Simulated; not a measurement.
# HfSnSe4: a trial structure relaxed, part 2 of 3

The task: take a trial cell of HfSnSe4 to zero force and stress.

DFT PBE, scalar-relativistic, plane waves, PAW.

## 3. Coarse relaxation

input.yaml reads:

```yaml
crystal:
  lattice:
    - [0.0, 4.49848276, 4.49848276]
    - [4.49848276, 0.0, 4.49848276]
    - [4.49848276, 4.49848276, 0.0]
  atoms:
    - { symbol: Hf, position: [0.5, 0.5, 0.5] }
    - { symbol: Sn, position: [0.0, 0.0, 0.0] }
    - { symbol: Se, position: [0.61899999, 0.127, 0.127] }
    - { symbol: Se, position: [0.127, 0.127, 0.127] }
    - { symbol: Se, position: [0.127, 0.61899999, 0.127] }
    - { symbol: Se, position: [0.127, 0.127, 0.61899999] }
basis:
  ecutwfc: 420
kpoints:
  mp_grid: { grid: [4, 4, 4] }
hamiltonian:
  xc: pbe
scf:
  occupations: { method: gaussian, width: 0.1 }
  lower_state_search: "off"
output:
  forces: true
  stress: true
  eigenvalues: true
relax:
  adjacent_minimum: "off"
  f_tol: 0.04
  max_steps: 70
  cell: { stress_tol: 0.4 }
```

Launch:

```sh
dft run input.yaml --threads 1 --pin off --max-ram 2560MiB --backend cpu --events-out ev --progress --plain --runs-dir out
```

Log:

```text
Warning: RAYON_NUM_THREADS=1 ignored (pool sized by the plan → 1); use --threads N
Engine: dft, x86_64-unknown-linux-gnu
Pseudopotentials: kind: paw
Pseudopotential: Hf, paw, valence charge 26, recommended cutoff 420 eV (normal), Hf.paw
Pseudopotential: Sn, paw, valence charge 14, recommended cutoff 420 eV (normal), Sn.paw
Pseudopotential: Se, paw, valence charge 16, recommended cutoff 420 eV (normal), Se.paw
Functional definition: PBE
  parameter kappa = 0.804
  parameter beta = 0.06672455060314922
  exchange = pbe_x(kappa = kappa, mu = beta*pi^2/3)
  correlation = pbe_c(beta = beta)
Crystal: 6 atoms, lattice volume = 182.066 Å³
Basis set: ecut = 420 eV, 3527 PW (Γ), exchange–correlation on 90×90×90 points (8 copies of the dense FFT grid, shifted against one another)
Bands: 63, of which v1, the nominal top of the filled ones, is band 52 counted from 1 (51 counted from 0)
Symmetry: 24 space group operations
Space group: F-43m (ITA 216), of the structure as read, at distance tolerance 5.7e-5 Å
k-points: 8 of 64 (time reversal used)
Non-local potential: Hf, projectors of the file, l = 0: 3, l = 1: 2, l = 2: 2, l = 3: 3
Non-local potential: Sn, projectors of the file, l = 0: 2, l = 1: 2, l = 2: 2, l = 3: 2
Non-local potential: Se, projectors of the file, l = 0: 2, l = 1: 2, l = 2: 3, l = 3: 1
PAW form: soft (Blöchl's): semilocal exchange-correlation on the pseudo side does not see the compensation charge
PAW one-centre angular grid: Hf, 590 points (default); XC on 64 Gauss nodes
PAW one-centre angular grid: Sn, 590 points (default); XC on 64 Gauss nodes
PAW one-centre angular grid: Se, 590 points (default); XC on 64 Gauss nodes
Initial density: superposition of atomic densities (neutral atoms: chi_scale 0, normalization atom), corrected by the library's trained network
Initial wavefunctions: pseudopotential atomic-orbital guess
Functional: x = pbe(κ = 0.804, μ = 0.2195149727645171), c = pbe(β = 0.06672455060314922)
SCF iter   1: F=—  HF=-43602.729634 eV  |F-HF|=—  |Δ(HF+E_count)|=         —  Δρ=8.88e-3  dr2=4.61e-1  ethr=1.77e-3  ⟨swp⟩=7.2  Hψ=2030  notcnv=0  defer=4
preconditioner: auto → LDOS  [metal: Δε(μ)=0.021 eV  Ē_g=10.996 eV  σ=0.100 eV  W_gap=0.12  n_scr=58 (ndim 8)  ℏωp=18.7 eV  f_vac=0.177  D(μ)=8.95/eV (n_scr^D=64)  β→1.0]
SCF iter   2: F=—  HF=-43602.708616 eV  |F-HF|=—  |Δ(HF+E_count)|=   2.10e-2  Δρ=2.81e-3  dr2=2.40e-2  ethr=4.43e-4  ⟨swp⟩=2.0  Hψ=628  notcnv=0  defer=33
SCF iter   3: F=—  HF=-43602.709559 eV  |F-HF|=—  |Δ(HF+E_count)|=   9.43e-4  Δρ=1.71e-3  dr2=1.75e-2  ethr=2.31e-5  ⟨swp⟩=2.0  Hψ=739  notcnv=0  defer=33
SCF iter   4: F=—  HF=-43602.708201 eV  |F-HF|=—  |Δ(HF+E_count)|=   1.36e-3  Δρ=4.91e-4  dr2=1.21e-3  ethr=1.68e-5  ⟨swp⟩=2.0  Hψ=540  notcnv=0  defer=33
SCF iter   5: F=—  HF=-43602.708025 eV  |F-HF|=—  |Δ(HF+E_count)|=   1.76e-4  Δρ=1.61e-4  dr2=1.18e-4  ethr=1.17e-6  ⟨swp⟩=2.0  Hψ=651  notcnv=0  defer=33
SCF iter   6: F=—  HF=-43602.708046 eV  |F-HF|=—  |Δ(HF+E_count)|=   2.14e-5  Δρ=3.38e-5  dr2=3.97e-6  ethr=1.13e-7  ⟨swp⟩=2.0  Hψ=665  notcnv=0  defer=33
SCF iter   7: F=—  HF=-43602.708150 eV  |F-HF|=—  |Δ(HF+E_count)|=   1.04e-4  Δρ=1.18e-5  dr2=5.12e-7  ethr=3.81e-9  ⟨swp⟩=2.0  Hψ=574  notcnv=0  defer=33
SCF iter   8: F=-43602.708151 eV  HF=-43602.708151 eV  |F-HF|=7.80e-9  |Δ(HF+E_count)|=   1.51e-7  Δρ=3.24e-6  dr2=2.55e-8  ethr=9.62e-11  ⟨swp⟩=12.2  Hψ=2507  notcnv=0
SCF 1 converged in 8 iterations: F = -43602.708151 eV  dr2 = 2.55e-8
relax step   1: F+E_penalty+E_count = -43602.70815055 eV  Δ(F+E_penalty+E_count) = +0.000e0 eV  max|allowed force component| = 1.056e1 eV/Å  Δτ_max = 0.0000 Å  P = +41.194 GPa  Ω = 182.066 Å³  (8 SCF iters, dr2 threshold 1.00e-7 eV, accepted)
Crystal: 6 atoms, lattice volume = 190.593 Å³
Basis set: ecut = 420 eV, 3719 PW (Γ), exchange–correlation on 90×90×90 points (8 copies of the dense FFT grid, shifted against one another)
Initial density: handed on by an earlier stage of this run
Initial wavefunctions: those handed on with the density
iter 1 solved again at ethr=1.74e-3 eV; its pass at ethr=3.10e-3 eV (dr2=1.81e0 eV) is discarded
SCF iter   1: F=—  HF=-43612.948059 eV  |F-HF|=—  |Δ(HF+E_count)|=         —  Δρ=2.08e-2  dr2=1.79e0  ethr=1.74e-3  ⟨swp⟩=1.1  Hψ=2548  notcnv=0
preconditioner: auto → LDOS  [metal: Δε(μ)=0.046 eV  Ē_g=13.117 eV  σ=0.100 eV  W_gap=0.26  n_scr=58 (ndim 8)  ℏωp=20.1 eV  f_vac=0.205  D(μ)=15.48/eV (n_scr^D=168)  β→1.0]
SCF iter   2: F=—  HF=-43612.820424 eV  |F-HF|=—  |Δ(HF+E_count)|=   1.28e-1  Δρ=1.12e-2  dr2=5.62e-1  ethr=1.72e-3  ⟨swp⟩=3.9  Hψ=1027  notcnv=0
SCF iter   3: F=—  HF=-43612.776152 eV  |F-HF|=—  |Δ(HF+E_count)|=   4.43e-2  Δρ=4.98e-3  dr2=1.60e-1  ethr=5.41e-4  ⟨swp⟩=2.6  Hψ=806  notcnv=0  defer=21
SCF iter   4: F=—  HF=-43612.752447 eV  |F-HF|=—  |Δ(HF+E_count)|=   2.37e-2  Δρ=1.48e-3  dr2=1.26e-2  ethr=1.53e-4  ⟨swp⟩=2.1  Hψ=760  notcnv=0  defer=27
SCF iter   5: F=—  HF=-43612.752325 eV  |F-HF|=—  |Δ(HF+E_count)|=   1.22e-4  Δρ=5.94e-4  dr2=6.00e-4  ethr=1.21e-5  ⟨swp⟩=2.0  Hψ=890  notcnv=0  defer=27
SCF iter   6: F=—  HF=-43612.751691 eV  |F-HF|=—  |Δ(HF+E_count)|=   6.34e-4  Δρ=2.89e-4  dr2=4.03e-4  ethr=5.77e-7  ⟨swp⟩=2.0  Hψ=890  notcnv=0  defer=27
SCF iter   7: F=—  HF=-43612.751752 eV  |F-HF|=—  |Δ(HF+E_count)|=   6.04e-5  Δρ=8.66e-5  dr2=1.93e-5  ethr=3.87e-7  ⟨swp⟩=2.9  Hψ=892  notcnv=0  defer=27
SCF iter   8: F=—  HF=-43612.751750 eV  |F-HF|=—  |Δ(HF+E_count)|=   1.20e-6  Δρ=4.10e-5  dr2=8.02e-6  ethr=1.86e-8  ⟨swp⟩=2.0  Hψ=885  notcnv=0  defer=27
SCF iter   9: F=-43612.751752 eV  HF=-43612.751752 eV  |F-HF|=7.47e-8  |Δ(HF+E_count)|=   1.15e-6  Δρ=9.90e-6  dr2=3.21e-7  ethr=5.77e-10  ⟨swp⟩=9.4  Hψ=2356  notcnv=0
SCF 2 converged in 9 iterations: F = -43612.751752 eV  dr2 = 3.21e-7
relax step   2: F+E_penalty+E_count = -43612.75175156 eV  Δ(F+E_penalty+E_count) = -1.004e1 eV  max|allowed force component| = 2.854e0 eV/Å  Δτ_max = 0.1961 Å  P = +16.975 GPa  Ω = 190.593 Å³  energy of the carried Pulay correction = -4.309e-3 eV  (9 SCF iters, dr2 threshold 6.00e-7 eV, accepted)
Crystal: 6 atoms, lattice volume = 219.410 Å³
Basis set: ecut = 420 eV, 4279 PW (Γ), exchange–correlation on 90×90×90 points (8 copies of the dense FFT grid, shifted against one another)
iter 1 solved again at ethr=2.82e-3 eV; its pass at ethr=3.10e-3 eV (dr2=2.93e0 eV) is discarded
SCF iter   1: F=—  HF=-43615.247260 eV  |F-HF|=—  |Δ(HF+E_count)|=         —  Δρ=1.77e-2  dr2=2.93e0  ethr=2.82e-3  ⟨swp⟩=1.0  Hψ=2991  notcnv=0
preconditioner: auto → LDOS  [metal: Δε(μ)=0.092 eV  Ē_g=10.219 eV  σ=0.100 eV  W_gap=0.42  n_scr=58 (ndim 8)  ℏωp=17.0 eV  f_vac=0.228  D(μ)=11.64/eV (n_scr^D=112)  β→1.0]
SCF iter   2: F=—  HF=-43615.028992 eV  |F-HF|=—  |Δ(HF+E_count)|=   2.18e-1  Δρ=1.18e-2  dr2=1.07e0  ethr=2.82e-3  ⟨swp⟩=3.0  Hψ=652  notcnv=0
SCF iter   3: F=—  HF=-43614.982253 eV  |F-HF|=—  |Δ(HF+E_count)|=   4.67e-2  Δρ=4.26e-3  dr2=1.67e-1  ethr=1.03e-3  ⟨swp⟩=2.2  Hψ=829  notcnv=0  defer=16
SCF iter   4: F=—  HF=-43614.965806 eV  |F-HF|=—  |Δ(HF+E_count)|=   1.64e-2  Δρ=1.43e-3  dr2=1.83e-2  ethr=1.60e-4  ⟨swp⟩=2.0  Hψ=635  notcnv=0  defer=16
SCF iter   5: F=—  HF=-43614.965164 eV  |F-HF|=—  |Δ(HF+E_count)|=   6.42e-4  Δρ=7.16e-4  dr2=4.30e-3  ethr=1.76e-5  ⟨swp⟩=2.4  Hψ=886  notcnv=0  defer=16
SCF iter   6: F=—  HF=-43614.964831 eV  |F-HF|=—  |Δ(HF+E_count)|=   3.33e-4  Δρ=4.15e-4  dr2=1.43e-3  ethr=4.13e-6  ⟨swp⟩=1.2  Hψ=488  notcnv=0  defer=16
SCF iter   7: F=—  HF=-43614.964745 eV  |F-HF|=—  |Δ(HF+E_count)|=   8.60e-5  Δρ=9.21e-5  dr2=6.26e-5  ethr=1.38e-6  ⟨swp⟩=1.8  Hψ=489  notcnv=0  defer=16
SCF iter   8: F=—  HF=-43614.964818 eV  |F-HF|=—  |Δ(HF+E_count)|=   7.33e-5  Δρ=4.08e-5  dr2=9.16e-6  ethr=6.02e-8  ⟨swp⟩=2.0  Hψ=899  notcnv=0  defer=16
SCF iter   9: F=-43614.964817 eV  HF=-43614.964817 eV  |F-HF|=4.00e-7  |Δ(HF+E_count)|=   9.49e-7  Δρ=9.01e-6  dr2=2.08e-7  ethr=5.77e-10  ⟨swp⟩=10.5  Hψ=2788  notcnv=0
SCF 3 converged in 9 iterations: F = -43614.964817 eV  dr2 = 2.08e-7
relax step   3: F+E_penalty+E_count = -43614.96481706 eV  Δ(F+E_penalty+E_count) = -2.213e0 eV  max|allowed force component| = 1.385e0 eV/Å  Δτ_max = 0.0172 Å  P = +6.208 GPa  Ω = 219.410 Å³  energy of the carried Pulay correction = -1.752e-2 eV  (9 SCF iters, dr2 threshold 6.00e-7 eV, accepted)
[... 14 lines left out ...]
relax step   4: F+E_penalty+E_count = -43615.64404402 eV  Δ(F+E_penalty+E_count) = -6.792e-1 eV  max|allowed force component| = 4.628e-1 eV/Å  Δτ_max = 0.0423 Å  P = +2.028 GPa  Ω = 235.882 Å³  energy of the carried Pulay correction = -2.426e-2 eV  (9 SCF iters, dr2 threshold 6.00e-7 eV, accepted)
[... 13 lines left out ...]
relax step   5: F+E_penalty+E_count = -43615.74821341 eV  Δ(F+E_penalty+E_count) = -1.042e-1 eV  max|allowed force component| = 1.432e-1 eV/Å  Δτ_max = 0.0143 Å  P = -0.366 GPa  Ω = 252.357 Å³  energy of the carried Pulay correction = -3.051e-2 eV  (8 SCF iters, dr2 threshold 6.00e-7 eV, accepted)
[... 13 lines left out ...]
relax step   6: F+E_penalty+E_count = -43615.76658661 eV  Δ(F+E_penalty+E_count) = -1.837e-2 eV  max|allowed force component| = 2.917e-2 eV/Å  Δτ_max = 0.0239 Å  P = +0.021 GPa  Ω = 247.334 Å³  energy of the carried Pulay correction = -2.865e-2 eV  (8 SCF iters, dr2 threshold 6.00e-7 eV, accepted)
Basis set: ecut = 420 eV, 4909 PW (Γ), exchange–correlation on 96×96×96 points (8 copies of the dense FFT grid, shifted against one another)
Initial wavefunctions: pseudopotential atomic-orbital guess (no wavefunctions were taken with the density)
iter 1 solved again at ethr=4.63e-7 eV; its pass at ethr=3.10e-3 eV (dr2=4.81e-4 eV) is discarded
SCF iter   1: F=—  HF=-43615.743475 eV  |F-HF|=—  |Δ(HF+E_count)|=         —  Δρ=1.30e-3  dr2=1.51e-4  ethr=4.63e-7  ⟨swp⟩=3.1  Hψ=2946  notcnv=0
preconditioner: auto → LDOS  [metal: Δε(μ)=0.069 eV  Ē_g=9.990 eV  σ=0.100 eV  W_gap=0.36  n_scr=58 (ndim 8)  ℏωp=16.0 eV  f_vac=0.243  D(μ)=11.16/eV (n_scr^D=112)  β→1.0]
SCF iter   2: F=—  HF=-43615.785512 eV  |F-HF|=—  |Δ(HF+E_count)|=   4.20e-2  Δρ=4.35e-4  dr2=1.21e-3  ethr=1.45e-7  ⟨swp⟩=3.0  Hψ=1230  notcnv=0
SCF iter   3: F=—  HF=-43615.783977 eV  |F-HF|=—  |Δ(HF+E_count)|=   1.54e-3  Δρ=1.81e-4  dr2=1.82e-5  ethr=1.45e-7  ⟨swp⟩=2.5  Hψ=968  notcnv=0
SCF iter   4: F=—  HF=-43615.784957 eV  |F-HF|=—  |Δ(HF+E_count)|=   9.80e-4  Δρ=4.81e-5  dr2=2.04e-5  ethr=1.75e-8  ⟨swp⟩=2.8  Hψ=928  notcnv=0
SCF iter   5: F=—  HF=-43615.784959 eV  |F-HF|=—  |Δ(HF+E_count)|=   2.68e-6  Δρ=1.84e-5  dr2=7.23e-7  ethr=1.75e-8  ⟨swp⟩=2.0  Hψ=571  notcnv=0
SCF iter   6: F=—  HF=-43615.784892 eV  |F-HF|=—  |Δ(HF+E_count)|=   6.72e-5  Δρ=5.57e-6  dr2=9.88e-8  ethr=6.95e-10  ⟨swp⟩=2.0  Hψ=919  notcnv=0
SCF iter   7: F=-43615.784893 eV  HF=-43615.784893 eV  |F-HF|=5.09e-10  |Δ(HF+E_count)|=   4.71e-7  Δρ=7.90e-7  dr2=2.58e-9  ethr=3.69e-12  ⟨swp⟩=4.9  Hψ=2069  notcnv=0
SCF 7 converged in 7 iterations: F = -43615.784893 eV  dr2 = 2.58e-9
relax step   7: F+E_penalty+E_count = -43615.78489277 eV  Δ(F+E_penalty+E_count) = -1.831e-2 eV  max|allowed force component| = 3.256e-2 eV/Å  Δτ_max = 0.0000 Å  P = +0.105 GPa  Ω = 247.334 Å³  stress off target by 1.05e-1 GPa  SCF on the basis re-selected at this cell (its energy is not comparable with the rows above)  (7 SCF iters)
basis re-selected at this cell: Δ(F+E_penalty+E_count) = -1.831e-2 eV, ΔP = +0.083 GPa vs the last step (what re-selecting the basis moved, of the pressure what is left beyond the Pulay correction that the steps carried, after the strain that the cell walked since its last selection, with what the two solves' SCF thresholds leave and, on support functions, any second-order correction that the steps lacked; it is no measure of the basis error at this ecutwfc). The dense FFT grid was sized anew with the basis: this SCF ran on 48×48×48 points, the steps before it on 45×45×45, so part of this shift can come from that change (see relax.cell in the input reference). This SCF's stress stands 1.05e-1 GPa from its target on what of the cell is left free (relax.cell.stress_tol is 4.00e-1 GPa) and its largest allowed force component is 3.26e-2 eV/Å (relax.f_tol is 4.00e-2 eV/Å): within both
SCF converged after 7 iterations
Free energy (F): -43615.784893 eV
Harris-Foulkes:  -43615.784893 eV  (|F-HF|=5.09e-10)
Internal energy: -43615.729146 eV  (E = F + TS)
E sigma→0 (E₀):  -43615.757019 eV
Entropy (-TS):   -0.055747 eV (-9.291 meV/atom)
Fermi energy:    4.449384 eV
--- Per-component energies (eV) ---
  E_band       = -2350.174838
  E_kinetic    = 1067.737279
  E_local      = -21892.910262  (includes V_loc(G=0)·N_el)
  E_nonlocal   = -3655.467851
  E_hartree    = 10468.829491
  E_xc         = -1089.693262
  E_vxc        = -741.251091  (∫ρ·V_xc dr)
  E_paw        = -18713.160790  (= ΣΔE_a)
  E_vpaw       = 1934.057391  (= ΣTr[D̂ρ^β])
  E_aug_tail   = -0.002410  (compensation charges beyond the density's cutoff)
  E_ewald      = -9801.061340
  E_smearing   = -0.055747  (= −TS)
  E_closure    = 0.000000  (closes the sum)
  Σ components = -43615.784893   (vs F -43615.784893, Δ=0.00e0)
--- Forces (eV/Å), atoms counted from 1 ---
  atom   1  Hf    -0.00000000    -0.00000000    -0.00000000
  atom   2  Sn     0.00000000    -0.00000000    -0.00000000
  atom   3  Se    -0.03255710     0.03255710     0.03255710
  atom   4  Se    -0.03255710    -0.03255710    -0.03255710
  atom   5  Se     0.03255710    -0.03255710     0.03255710
  atom   6  Se     0.03255710     0.03255710    -0.03255710
  max |Σ_I F_I| component: 4.16e-17 eV/Å
--- Stress (GPa, compression-positive) ---
        0.104838       0.000000       0.000000
        0.000000       0.104838       0.000000
        0.000000       0.000000       0.104838
  P = ⅓ Tr σ = 0.1048 GPa (1.048 kbar)
--- Band table (eV; the first three rows and the last of 8) ---
  k-point 0: bands = ["-60.6157", "-43.1089", "-43.1021", "-43.1021", "-43.1021", "-43.0753", "-43.0753", "-43.0744", "-43.0744", "-43.0744", "-43.0676", "-43.0676", "-43.0676", "-42.9969", "-42.9969", "-42.9969", "-42.9963", "-42.9963", "-42.9949", "-42.9949", "-42.9949", "-29.0553", "-29.0553", "-29.0553", "-16.8402", "-16.8402", "-16.8402", "-16.7517", "-16.7517", "-10.5930", "-10.5793", "-10.5793", "-10.5793", "-10.5683", "-10.5683", "-10.5683", "-9.4965", "-7.5083", "-7.5083", "-7.5083", "-3.6200", "0.4955", "0.4955", "0.4955", "2.0216", "2.0216", "3.0478", "4.2051", "4.2051", "4.2051", "4.6975", "4.6975", "4.6975", "4.7257", "5.0292", "5.0292", "5.0292", "5.0307", "5.0307", "7.7823", "7.7823", "7.7823", "8.5621"]
  k-point 1: bands = ["-60.6157", "-43.1089", "-43.1022", "-43.1021", "-43.1021", "-43.0753", "-43.0753", "-43.0744", "-43.0743", "-43.0743", "-43.0677", "-43.0677", "-43.0676", "-42.9969", "-42.9969", "-42.9969", "-42.9963", "-42.9963", "-42.9949", "-42.9949", "-42.9949", "-29.0553", "-29.0553", "-29.0553", "-16.8403", "-16.8401", "-16.8401", "-16.7517", "-16.7517", "-10.5929", "-10.5793", "-10.5793", "-10.5793", "-10.5683", "-10.5683", "-10.5683", "-9.3810", "-7.8013", "-7.5135", "-7.5135", "-3.1280", "0.3661", "0.6658", "0.6658", "2.0898", "2.0898", "2.4147", "3.5555", "3.7501", "3.7501", "4.3917", "4.3917", "4.7034", "4.8282", "4.9520", "4.9520", "5.1777", "5.1777", "6.1117", "7.4635", "8.1674", "8.1674", "9.0565"]
  k-point 2: bands = ["-60.6157", "-43.1088", "-43.1022", "-43.1021", "-43.1021", "-43.0752", "-43.0752", "-43.0744", "-43.0743", "-43.0743", "-43.0677", "-43.0677", "-43.0676", "-42.9969", "-42.9969", "-42.9969", "-42.9963", "-42.9963", "-42.9949", "-42.9949", "-42.9949", "-29.0553", "-29.0553", "-29.0553", "-16.8405", "-16.8401", "-16.8401", "-16.7517", "-16.7517", "-10.5929", "-10.5793", "-10.5793", "-10.5793", "-10.5683", "-10.5683", "-10.5683", "-9.2246", "-8.1094", "-7.5188", "-7.5188", "-2.5637", "0.2857", "0.8650", "0.8650", "1.3710", "2.2579", "2.2579", "3.1122", "3.1122", "4.0391", "4.2648", "4.2648", "4.7094", "4.7156", "4.9677", "4.9677", "5.1958", "5.1958", "6.3484", "7.4673", "8.6050", "8.6050", "9.4647"]
  k-point 7: bands = ["-60.6157", "-43.1088", "-43.1022", "-43.1021", "-43.1021", "-43.0752", "-43.0752", "-43.0744", "-43.0743", "-43.0743", "-43.0677", "-43.0677", "-43.0677", "-42.9969", "-42.9969", "-42.9969", "-42.9963", "-42.9963", "-42.9949", "-42.9949", "-42.9949", "-29.0553", "-29.0553", "-29.0553", "-16.8407", "-16.8400", "-16.8400", "-16.7517", "-16.7517", "-10.5929", "-10.5793", "-10.5793", "-10.5793", "-10.5683", "-10.5683", "-10.5683", "-9.0697", "-8.3428", "-7.5311", "-7.5296", "-1.9140", "-0.5937", "0.9595", "1.3671", "1.7791", "2.1841", "2.2045", "2.3669", "3.4298", "3.7766", "3.8864", "3.9394", "4.5484", "4.7999", "4.8158", "4.9439", "5.0085", "5.2560", "7.7247", "7.8165", "8.4544", "8.9083", "9.0204"]
--- Relaxed structure (6 steps of the walk, 6 accepted, 1 SCFs on fresh bases) ---
  F+E_penalty+E_count = -43615.78489277 eV   max|allowed force component| = 3.256e-2 eV/Å   (the final SCF, on the basis selected at the relaxed cell)
  cell:  # Å, volume = 247.3336 Å³
    - [2.1030291955654132e-33, 4.9821601654459, 4.9821601654459]
    - [4.9821601654459, 1.659239873759045e-32, 4.9821601654459]
    - [4.9821601654459, 4.9821601654459, 2.0159158888900403e-32]
  atoms:
    - { symbol: Hf, position: [0.5, 0.5, 0.5] }
    - { symbol: Sn, position: [3.636472734890972e-17, 3.7907223846975044e-17, 3.7200246285361767e-17] }
    - { symbol: Se, position: [0.562452197293759, 0.14584926756874708, 0.1458492675687471] }
    - { symbol: Se, position: [0.14584926756874708, 0.14584926756874708, 0.14584926756874708] }
    - { symbol: Se, position: [0.14584926756874708, 0.562452197293759, 0.1458492675687471] }
    - { symbol: Se, position: [0.14584926756874708, 0.14584926756874708, 0.562452197293759] }
```

Wall time 70 s (1 thread of Intel Xeon at 2.70GHz, shared host); peak memory 0.55 GiB.

Step by step:

```
step  E - E(step 1) (eV/cell)  largest force component (eV/Å)  pressure (GPa)  volume (Å³)
   1                   0.0000                         10.5572           41.19       182.07
   2                 -10.0436                          2.8539           16.98       190.59
   3                 -12.2567                          1.3849            6.21       219.41
   4                 -12.9359                          0.4628            2.03       235.88
   5                 -13.0401                          0.1432           -0.37       252.36
   6                 -13.0584                          0.0292            0.02       247.33
   7                 -13.0767                          0.0326            0.10       247.33
```

Step 1 is the start. Step 7 repeats the geometry before it on a plane-wave basis chosen anew for that cell, so its energy need not be comparable with the rows above.

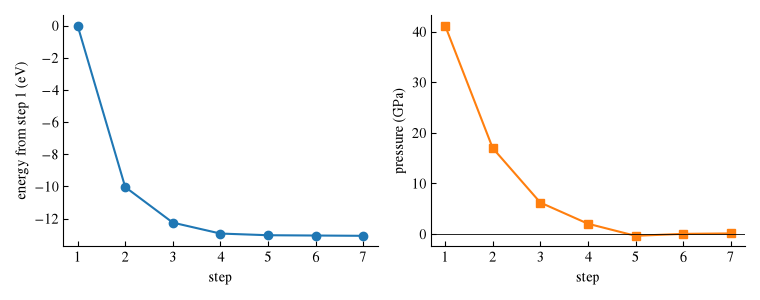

Energy and pressure along the relaxation.

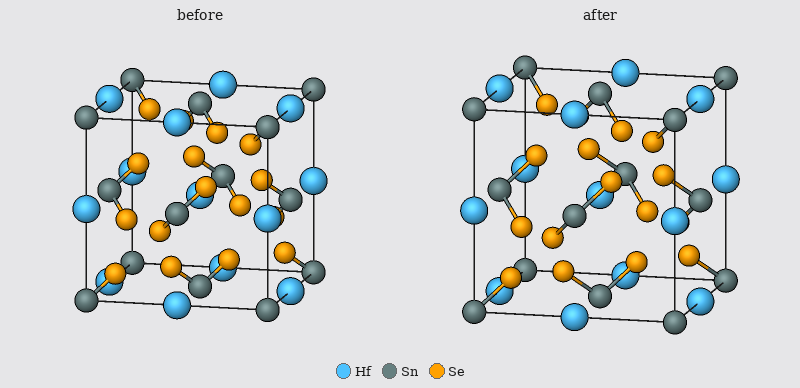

The structure before (left) and after (right) the relaxation, drawn at the same scale.

Lengths and angles in the start's conventional setting:

|  | before | after | change |
| --- | --- | --- | --- |
| a (Å) | 8.997 | 9.964 | +10.8 % |
| b (Å) | 8.997 | 9.964 | +10.8 % |
| c (Å) | 8.997 | 9.964 | +10.8 % |
| volume (Å³/atom) | 30.34 | 41.22 | +35.8 % |
| shortest distance (Å) | 1.979 | 2.517 | +27.2 % |
| space group (0.01 Å) | F-43m | F-43m | same |

The run keeps the 24 symmetry operations of the start, so it could not have lowered the symmetry.

(Part 2 of 3 ends here.)
